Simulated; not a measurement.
# How the atoms sit in PbO

PbO, cubic, space group Pm3̄m (No. 221); a = 3.159 Å. Cell and atoms were relaxed with PBEsol.

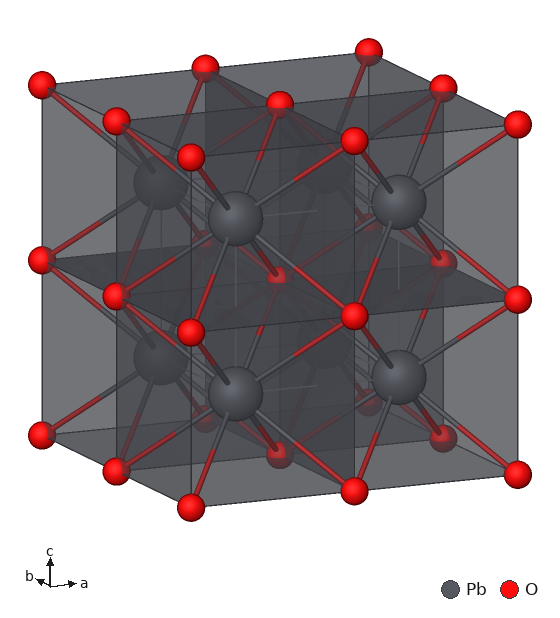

The Pb atoms sit inside the shaded polyhedra. The frame is the conventional cell. Atoms beyond the cell are drawn where they complete the neighbours of those inside.

Each Pb has eight O neighbours, 2.74 Å away, at the corners of a regular cube. The PbO₈ cubes share faces, edges and corners with one another. Each O is bound to eight Pb. The bonds link all atoms into one three-dimensional net.

With 1 formula unit in a cell of 31.5 Å³ the density is 11.76 g/cm³. This arrangement was built for the calculation; it isn't taken from a measured crystal.

Measured cost: 4.5 s on 2 threads of Intel Xeon Platinum 8581C at 2.10GHz (Emerald Rapids), shared host (cell relaxation, PBEsol, PbO, 2 atoms, k-mesh 10×10×10, cutoff 420 eV).
